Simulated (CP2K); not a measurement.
# KBr (SMILES [K][Br]): MP2/def2-TZVPP

What is the energy change on altering one bond length of KBr at MP2/def2-TZVPP? 

Program for the calculation: CP2K 2026.2.

3 further runs of the same task are left out: 3 that didn't finish.

## (1) The system as given

The species is KBr (2 atoms), meant as a singlet with charge 0. As SMILES, `[K][Br]`. Geometry: relaxed at PBE0-D4/def2-TZVP.

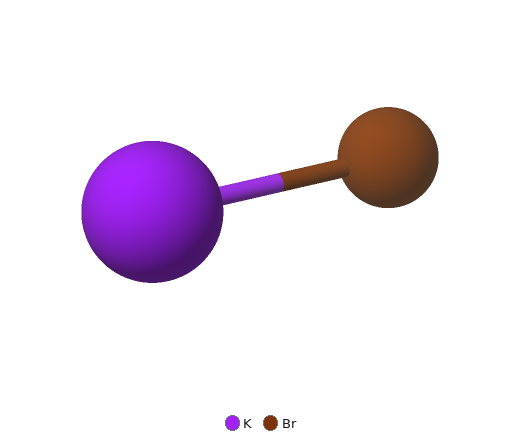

The structure, seen from a chosen angle (potassium purple, bromine brown).

## (2) The energy at MP2/def2-TZVPP

run.inp

```
&FORCE_EVAL
 METHOD Quickstep
 &DFT
  BASIS_SET_FILE_NAME ./def2_tzvpp.basis
  POTENTIAL_FILE_NAME POTENTIAL
  CHARGE 0
  MULTIPLICITY 1
  &QS
   METHOD GAPW
   EPS_DEFAULT 1.0E-10
  &END QS
  &MGRID
   CUTOFF 280
   REL_CUTOFF 50
   NGRIDS 4
  &END MGRID
  ! cluster boundary conditions
  &POISSON
   PERIODIC NONE
   POISSON_SOLVER MULTIPOLE
  &END POISSON
  ! SCF settings
  &SCF
   SCF_GUESS ATOMIC
   EPS_SCF 1.0E-07
   MAX_SCF 80
   ADDED_MOS 5
   &DIAGONALIZATION
    ALGORITHM STANDARD
   &END DIAGONALIZATION
   &MIXING
    METHOD DIRECT_P_MIXING
    ALPHA 0.4
   &END MIXING
  &END SCF
  &XC
   &XC_FUNCTIONAL NONE
   &END XC_FUNCTIONAL
   ! exact exchange
   &HF
    FRACTION 1
    &SCREENING
     EPS_SCHWARZ 1.0E-10
     SCREEN_ON_INITIAL_P F
    &END SCREENING
    &INTERACTION_POTENTIAL
     POTENTIAL_TYPE COULOMB
    &END INTERACTION_POTENTIAL
    &MEMORY
     MAX_MEMORY 1050
    &END MEMORY
   &END HF
   ! correlation from orbitals
   &WF_CORRELATION
    &MP2
     METHOD DIRECT_CANONICAL
    &END MP2
    MEMORY 900
   &END WF_CORRELATION
  &END XC
  &PRINT
   &MOMENTS
    PERIODIC F
    REFERENCE COM
    MAX_MOMENT 1
   &END MOMENTS
   &MO ON
    ENERGIES T
    OCCUPATION_NUMBERS T
    NDIGITS 6
    &EACH
     QS_SCF 0
    &END EACH
    ADD_LAST NUMERIC
   &END MO
   &LOWDIN ON
   &END LOWDIN
   &HIRSHFELD OFF
   &END HIRSHFELD
  &END PRINT
 &END DFT
 &SUBSYS
  &CELL
   ABC [angstrom] 11.8 10.3 10.6
   PERIODIC NONE
  &END CELL
  &COORD
   K      1.227000    -0.459700     0.613400
   Br    -1.197500     0.399500    -0.609300
  &END COORD
  &TOPOLOGY
   &CENTER_COORDINATES
   &END CENTER_COORDINATES
  &END TOPOLOGY
  &KIND K
   BASIS_SET def2-TZVPP
   POTENTIAL ALL
   LEBEDEV_GRID 194
   RADIAL_GRID 100
  &END KIND
  &KIND Br
   BASIS_SET def2-TZVPP
   POTENTIAL ALL
   LEBEDEV_GRID 194
   RADIAL_GRID 100
  &END KIND
 &END SUBSYS
&END FORCE_EVAL
&GLOBAL
 PROJECT run
 RUN_TYPE ENERGY
 PRINT_LEVEL MEDIUM
&END GLOBAL
```

On the command line:

```console
$ OMP_NUM_THREADS=1 cp2k.psmp run.inp > run.out
```

The program printed:

```text
CP2K| version string:                                       CP2K version 2026.2
[...]
 GLOBAL| Method name                                                        CP2K
[...]
 GLOBAL| Run type                                                         ENERGY
[...]
 DFT| Spin restricted Kohn-Sham (RKS) calculation                            RKS
 DFT| Multiplicity                                                             1
[...]
 DFT| Charge                                                                   0
[...]
 QS| Method:                                                                GAPW
[...]
 QS| Density cutoff [a.u.]:                                                140.0
[...]
 QS| Relative density cutoff [a.u.]:                                        25.0
[...]
                             - Atoms:                                          2
[...]
                             - Spherical basis functions:                     81
[...]
 Number of electrons:                                                         54
[...]
     1 P_Mix/Diag. 0.40E+00    8.9     0.75744809     -3171.4365247887 -3.17E+03
[...]
    15 DIIS/Diag.  0.50E-07    0.5     0.00000007     -3171.6624572516 -1.82E-12
  *** SCF run converged in    15 steps ***
[...]
  Overlap energy of the core charge distribution:               0.00000000000001
  Self energy of the core charge distribution:               -945.72278942192656
  Core Hamiltonian energy:                                  -2431.36380478311912
  Hartree energy:                                             115.15645825291080
  Exchange-correlation energy:                                  0.00000000000000
  Hartree-Fock Exchange energy:                              -122.47914366044374
[...]
                     Mulliken Population Analysis
 #  Atom  Element  Kind  Atomic population                           Net charge
       1     K        1         18.223252                              0.776748
       2     Br       2         35.776748                             -0.776748
 # Total charge                             54.000000                 -0.000000
[...]
  Dipole moment [Debye]
    X=  0.9520632E+01 Y= -0.3393560E+01 Z=  0.4822441E+01  Total=     11.1988669
[...]
 ENERGY| Total FORCE_EVAL ( QS ) energy [hartree]          -3172.178409498764722
[...]
```

Run time: 21 s. Hardware: 1 thread of Arm Neoverse V1, shared host; peak memory 0.69 GiB.

## (3) The distorted shape, same level

gas.inp

```
&GLOBAL
  PROJECT_NAME gas
  RUN_TYPE ENERGY
  PRINT_LEVEL MEDIUM
&END GLOBAL

&FORCE_EVAL
  METHOD QS
  &DFT
    BASIS_SET_FILE_NAME ./def2_tzvpp.basis
    POTENTIAL_FILE_NAME POTENTIAL
    &QS
      METHOD GAPW
      EPS_DEFAULT 1.0E-10
    &END QS
    &MGRID
      CUTOFF 280
      REL_CUTOFF 50
      NGRIDS 4
    &END MGRID
    &POISSON
      PERIODIC NONE
      POISSON_SOLVER MULTIPOLE
    &END POISSON
    &SCF
      SCF_GUESS ATOMIC
      EPS_SCF 1.0E-07
      MAX_SCF 80
      ADDED_MOS 3
      &DIAGONALIZATION
        ALGORITHM STANDARD
      &END DIAGONALIZATION
      &MIXING
        METHOD DIRECT_P_MIXING
        ALPHA 0.4
      &END MIXING
    &END SCF
    &XC
      &XC_FUNCTIONAL NONE
      &END XC_FUNCTIONAL
      &HF
        FRACTION 1
        &SCREENING
          EPS_SCHWARZ 1.0E-10
        &END SCREENING
        &MEMORY
          MAX_MEMORY 1050
        &END MEMORY
      &END HF
      &WF_CORRELATION
        &MP2
          METHOD DIRECT_CANONICAL
        &END MP2
        MEMORY 900
      &END WF_CORRELATION
    &END XC
    &PRINT
      &MOMENTS
        PERIODIC F
        REFERENCE COM
        MAX_MOMENT 1
      &END MOMENTS
      &MO ON
        ENERGIES T
        OCCUPATION_NUMBERS T
        NDIGITS 6
        &EACH
          QS_SCF 0
        &END EACH
        ADD_LAST NUMERIC
      &END MO
      &LOWDIN ON
      &END LOWDIN
      &HIRSHFELD OFF
      &END HIRSHFELD
    &END PRINT
  &END DFT
  &SUBSYS
    &CELL
      ABC 12.2 10.4 10.8
      PERIODIC NONE
    &END CELL
    &COORD
      SCALED T
      K    0.61427074   0.45249562   0.56509819
      Br   0.38572926   0.54750438   0.43490181
    &END COORD
    &KIND K
      BASIS_SET def2-TZVPP
      POTENTIAL ALL
      LEBEDEV_GRID 194
      RADIAL_GRID 100
    &END KIND
    &KIND Br
      BASIS_SET def2-TZVPP
      POTENTIAL ALL
      LEBEDEV_GRID 194
      RADIAL_GRID 100
    &END KIND
  &END SUBSYS
&END FORCE_EVAL
```

On the command line:

```console
$ OMP_NUM_THREADS=1 cp2k.psmp gas.inp > gas.out
```

The program printed:

```text
CP2K| version string:                                       CP2K version 2026.2
[...]
 GLOBAL| Method name                                                        CP2K
[...]
 GLOBAL| Run type                                                         ENERGY
[...]
 DFT| Spin restricted Kohn-Sham (RKS) calculation                            RKS
 DFT| Multiplicity                                                             1
[...]
 DFT| Charge                                                                   0
[...]
 QS| Method:                                                                GAPW
[...]
 QS| Density cutoff [a.u.]:                                                140.0
[...]
 QS| Relative density cutoff [a.u.]:                                        25.0
[...]
                             - Atoms:                                          2
[...]
                             - Spherical basis functions:                     81
[...]
 Number of electrons:                                                         54
[...]
     1 P_Mix/Diag. 0.40E+00    8.8     0.75808477     -3171.3749177356 -3.17E+03
[...]
    15 DIIS/Diag.  0.70E-07    0.6     0.00000007     -3171.6564090949 -9.09E-13
  *** SCF run converged in    15 steps ***
[...]
  Overlap energy of the core charge distribution:               0.00000000000000
  Self energy of the core charge distribution:               -945.72278942192656
  Core Hamiltonian energy:                                  -2431.43514766055387
  Hartree energy:                                             115.22294202920983
  Exchange-correlation energy:                                  0.00000000000000
  Hartree-Fock Exchange energy:                              -122.45454922158699
[...]
                     Mulliken Population Analysis
 #  Atom  Element  Kind  Atomic population                           Net charge
       1     K        1         18.201737                              0.798263
       2     Br       2         35.798263                             -0.798263
 # Total charge                             54.000000                 -0.000000
[...]
  Dipole moment [Debye]
    X=  0.1131978E+02 Y= -0.4035421E+01 Z=  0.5732786E+01  Total=     13.3149090
[...]
 ENERGY| Total FORCE_EVAL ( QS ) energy [hartree]          -3172.169420855454518
[...]
```

It took 22 s on 1 thread of Arm Neoverse V1, shared host; peak memory 0.75 GiB.

## (4) Results

At MP2/def2-TZVPP:

| quantity | value |
| --- | --- |
| first shape: total energy | -3172.17841 Eh |
| first shape: dipole moment (of the density that the program reports) | 11.20 D |
| first shape: HOMO energy (Hartree–Fock orbitals) | -8.47 eV |
| first shape: LUMO energy (Hartree–Fock orbitals) | -0.04 eV |
| first shape: HOMO–LUMO gap (Hartree–Fock orbitals) | 8.43 eV |
| first shape: correlation energy | -516.0 mEh |
| distorted shape: total energy | -3172.16942 Eh |
| distorted shape: dipole moment (of the density that the program reports) | 13.31 D |
| distorted shape: HOMO energy (Hartree–Fock orbitals) | -8.02 eV |
| distorted shape: LUMO energy (Hartree–Fock orbitals) | -0.25 eV |
| distorted shape: HOMO–LUMO gap (Hartree–Fock orbitals) | 7.76 eV |
| distorted shape: correlation energy | -513.0 mEh |
| energy change with the K1–Br2 bond stretched from 2.848 to 3.275 Å | 0.245 eV |

**Reading.** With the K1–Br2 bond stretched from 2.848 to 3.275 Å the energy rises by 0.24 eV (23.6 kJ/mol). The first shape isn't relaxed at this level, so the change isn't measured from a minimum.
